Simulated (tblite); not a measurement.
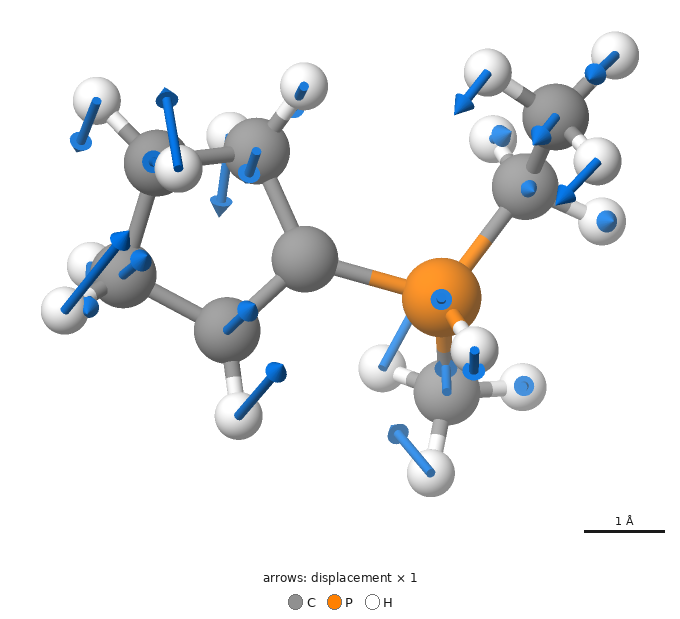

A relaxation of C8H16P (charge +1). The starting structure is drawn; blue arrows show the displacements, at their true length. The two geometries are superimposed by the best rigid fit.

A ball-and-stick model, seen at a tilt.

Computed with GFN2-xTB geometry optimisation, gas phase (tblite 0.8.0). 

> Which element moves most?

Hydrogen: up to 1.74 Å, against 0.92 Å for carbon.

> What did the optimiser do to the structure, and how much energy did it gain?

The energy falls by 0.692 eV in 211 geometry steps. The largest move after the best rigid fit is that of an H atom, 1.74 Å. Largest moves by element: H 1.74 Å, C 0.92 Å, P 0.36 Å. Near-neighbour distances that change, for instance: C–C 1.484 → 1.526 Å, C–H 1.131 → 1.094 Å, C–P 1.794 → 1.820 Å, H–P 1.400 → 1.380 Å. Bond angles that change, for instance: C–P–C 105.2° → 112.1°, H–C–H 114.7° → 107.9°, P–C–C 129.0° → 122.2°. Groups turn about C–P by about 60°, C–P by about 30°, C–C by about 25°.
